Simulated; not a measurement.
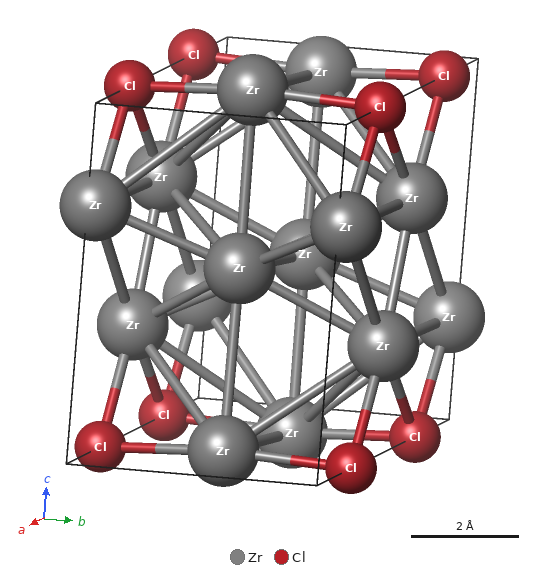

The image is a ball-and-stick drawing of a crystal, viewed slightly off an axis. The edges of the conventional unit cell are marked. Cell: a = 6.47 Å, b = 5.10 Å, c = 6.80 Å, α = 90.00°, β = 102.19°, γ = 90.00°.

Its origin is a random cell made by a generator, so it need not be a real form of the compound. Earlier steps of the study may have refined or changed the cell and positions. An electronic-structure calculation with the program was run on it.

**What structure is drawn here?**

Formula: Zr4Cl. The atoms follow space group P2/m (No. 10); the Bravais lattice is primitive monoclinic. The cell holds 10 atoms (8 Zr, 2 Cl), Z = 2. Coordination numbers (contacts within bonding distance): Zr 13 to 15 (mean 14.2) and Cl 6.

The calculation used DFT PBE, scalar-relativistic, plane waves, PAW, with plane-wave cutoff 420 eV, k-points about 0.17 Å⁻¹ apart, Gaussian smearing of 0.1 eV, no spin polarisation.

**Classify it as metallic or gapped, with the value.**

A metal: bands cross the Fermi level.

**Give the Bader charge of each element.**

Zr +0.23 to +0.49 e; Cl -1.20 e.

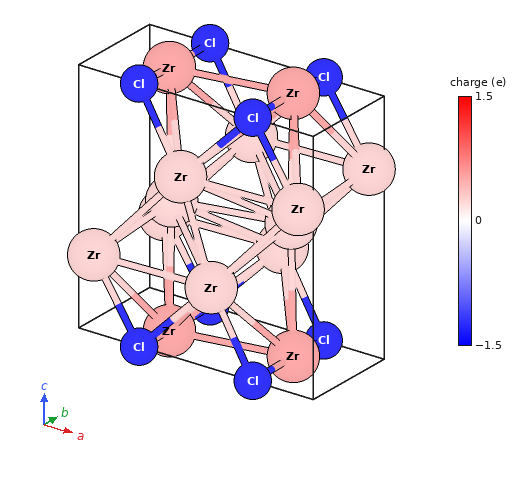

The atoms coloured by those charges. The run's cell of 10 atoms is drawn, so axes and origin can differ from the first picture.

**Is the structure in equilibrium?**

Yes. The largest force is 0.01 eV/Å. The pressure is 0.0 GPa, close to zero.

Time and hardware: the PBE single point behind this (10 atoms in its input) took 5.8 min (wall time) on one thread of Intel Xeon Platinum 8488C (Sapphire Rapids), with a peak memory of 2.2 GiB. Command: `dft run input.yaml --threads 1 --pin off --max-ram 2560MiB --backend cpu --events-out ev --progress --plain --runs-dir out`. The host was shared, and the program was a development build.
